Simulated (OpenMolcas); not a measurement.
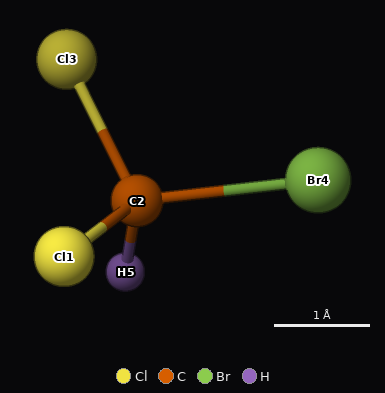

The structure as given in the input (ball-and-stick view, seen at a tilt; atoms are numbered from 1 in the order of the input). Bond lengths as drawn: Br–C 1.93 Å, C–Cl 1.75 Å and C–H 1.08 Å.

# CHBrCl2: single-point calculation (part 1 of 2)

System: CHBrCl2, multiplicity 3.
Method: CASPT2/ANO-S-VDZP (OpenMolcas 26.06).

The geometry is that of the parent species in another charge or spin state. The geometry comes from this level: PBE0-D4/def2-TZVP.

What the program printed:
```
--- Start Module: gateway ---

                                              &GATEWAY

                       available to each process: 1.9 GB of memory, 1 thread

++    Symmetry information:
      ---------------------

                    Character Table for C1

                             E
                    a        1  x, y, xy, Rz, z, xz, Ry, yz, Rx, I
--

++    Basis set information:
      ----------------------

      Basis set label: CL.ANO-S...4S3P1D.

      Electronic valence basis set:
      ------------------
      Associated Effective Charge  17.000000 au
      Associated Actual Charge     17.000000 au
      Nuclear Model: Point charge

      Shell  nPrim  nBasis  Cartesian Spherical Contaminant
         s      13       4        X
         p      10       3        X
         d       4       1                 X

      Basis set label: C.ANO-S...3S2P1D.

      Electronic valence basis set:
      ------------------
      Associated Effective Charge   6.000000 au
      Associated Actual Charge      6.000000 au
      Nuclear Model: Point charge

      Shell  nPrim  nBasis  Cartesian Spherical Contaminant
         s      10       3        X
         p       6       2        X
         d       3       1                 X

      Basis set label: CL.ANO-S...4S3P1D.

      Electronic valence basis set:
      ------------------
      Associated Effective Charge  17.000000 au
      Associated Actual Charge     17.000000 au
      Nuclear Model: Point charge

      Shell  nPrim  nBasis  Cartesian Spherical Contaminant
         s      13       4        X
         p      10       3        X
         d       4       1                 X

      Basis set label: BR.ANO-S...5S4P2D.

      Electronic valence basis set:
      ------------------
      Associated Effective Charge  35.000000 au
      Associated Actual Charge     35.000000 au
      Nuclear Model: Point charge

      Shell  nPrim  nBasis  Cartesian Spherical Contaminant
         s      17       5        X
         p      15       4        X
         d       9       2                 X

      Basis set label: H.ANO-S...2S1P.

      Electronic valence basis set:
      ------------------
      Associated Effective Charge   1.000000 au
      Associated Actual Charge      1.000000 au
      Nuclear Model: Point charge

      Shell  nPrim  nBasis  Cartesian Spherical Contaminant
         s       7       2        X
         p       3       1        X
--

++    Molecular structure info:
      -------------------------

                    ************************************************
                    **** Cartesian Coordinates / bohr, angstrom ****
                    ************************************************

     Center  Label                x              y              z                     x              y              z
        1      CL1             -1.030487       0.291415       3.115440             -0.545310       0.154210       1.648620
        2      C2               0.151121       0.162630       0.021807              0.079970       0.086060       0.011540
        3      CL3              2.296754      -2.334511      -0.357536              1.215390      -1.235370      -0.189200
        4      BR4             -2.557725      -0.035527      -2.423536             -1.353490      -0.018800      -1.282480
        5      H5               1.140336       1.915974      -0.356194              0.603440       1.013890      -0.188490

                    ***************************************
                    *    InterNuclear Distances / bohr    *
                    ***************************************

               1 CL1           2 C2            3 CL3           4 BR4           5 H5
    1 CL1      0.000000
    2 C2       3.314113        0.000000
    3 CL3      5.479743        3.314114        0.000000
    4 BR4      5.754964        3.654699        5.754968        0.000000
    5 H5       4.404987        2.048328        4.404989        4.664538        0.000000

                    *******************************************
                    *    InterNuclear Distances / angstrom    *
                    *******************************************

               1 CL1           2 C2            3 CL3           4 BR4           5 H5
    1 CL1      0.000000
    2 C2       1.753753        0.000000
    3 CL3      2.899755        1.753754        0.000000
    4 BR4      3.045396        1.933983        3.045398        0.000000
    5 H5       2.331019        1.083929        2.331020        2.468367        0.000000
--

            Nuclear Potential Energy            396.68400288 au

--- Stop Module: gateway /rc=_RC_ALL_IS_WELL_ ---
--- Module gateway spent 1 second ---

--- Start Module: seward ---

                                              &SEWARD

                       available to each process: 1.9 GB of memory, 1 thread

               SEWARD will generate:
                  Multipole Moment integrals up to order  2
                  Kinetic Energy integrals
                  Nuclear Attraction integrals (point charge)
                  One-Electron Hamiltonian integrals
                  Velocity integrals
                  Orbital angular momentum around ( -0.9552  -0.4347  -0.5864 )
                  Velocity quadrupole around ( -0.9552  -0.4347  -0.5864 )
                  RI decomposed two-electron repulsion integrals stored Cholesky style
                   - acCD auxiliary basis
                   - CD Threshold:   1.00E-04

                   Integrals are discarded if absolute value <: 1.00E-14
                   Integral cutoff threshold is set to       <: 1.00E-16

            Nuclear Potential Energy            396.68400288 au

      Basis set specifications :
      Symmetry species         a
      Basis functions           82

--- Stop Module: seward /rc=_RC_ALL_IS_WELL_ ---
--- Module seward spent 1 second ---

--- Start Module: rasscf ---

                                              &RASSCF

                       available to each process: 1.9 GB of memory, 1 thread

      Header of the ONEINT file:
      --------------------------

      OrdInt status: non-squared

      Cartesian coordinates in angstrom:
      -----------------------------------------------------
      No.  Label        X            Y            Z
      -----------------------------------------------------
       1   CL1       -0.54531000   0.15421000   1.64862000
       2   C2         0.07997000   0.08606000   0.01154000
       3   CL3        1.21539000  -1.23537000  -0.18920000
       4   BR4       -1.35349000  -0.01880000  -1.28248000
       5   H5         0.60344000   1.01389000  -0.18849000
      -----------------------------------------------------
      Nuclear repulsion energy =  396.68400288

++    Wave function specifications:
      -----------------------------

      Number of closed shell electrons          74
      Number of electrons in active shells       2
      Max number of holes in RAS1 space          0
      Max nr of electrons in RAS3 space          0
      Number of inactive orbitals               37
      Number of active orbitals                  2
      Number of secondary orbitals              43
      Spin quantum number                      1.0
      State symmetry                             1
--

++    Orbital specifications:
      -----------------------

      Symmetry species                           1
                                                 a
      Frozen orbitals                            0
      Inactive orbitals                         37
      Active orbitals                            2
      RAS1 orbitals                              0
      RAS2 orbitals                              2
      RAS3 orbitals                              0
      Secondary orbitals                        43
      Deleted orbitals                           0
      Number of basis functions                 82
--

++    CI expansion specifications:
      ----------------------------

      Number of CSFs                             1
      Number of determinants                     1
      Number of root(s) required                 1
      Root chosen for geometry opt.              1
      CI root used                               1

      highest root included in the CI            1
      max. size of the explicit Hamiltonian      1
--

++    Optimization specifications:
      ----------------------------

      RASSCF algorithm: LK RI/DF
      Maximum number of macro iterations       200
      Maximum number of SX iterations          100
      Threshold for RASSCF energy            1.000E-08
      Threshold for max MO rotation          1.000E-01
      Threshold for max BLB element          1.000E-04
      Level shift parameter                  5.000E-01
      Make Quasi-Newton update
--

      The MO-coefficients are taken from the file:
      step2.RasOrb
      Title: RASSCF average (pseudo-natural) orbitals

      Total molecular charge    0.00

      ************************************************************************************************************************
      *                                            Wave function control section                                             *
      ************************************************************************************************************************

                                         RASSCF iterations: Energy and convergence statistics
                                         ----------------------------------------------------
```

The OpenMolcas run behind this (5 atoms in its input) took 10 s (wall time) on one thread of Arm Neoverse V2. Command: `pymolcas step14.input > step14.log`. The host was shared with other jobs, which can slow a run.
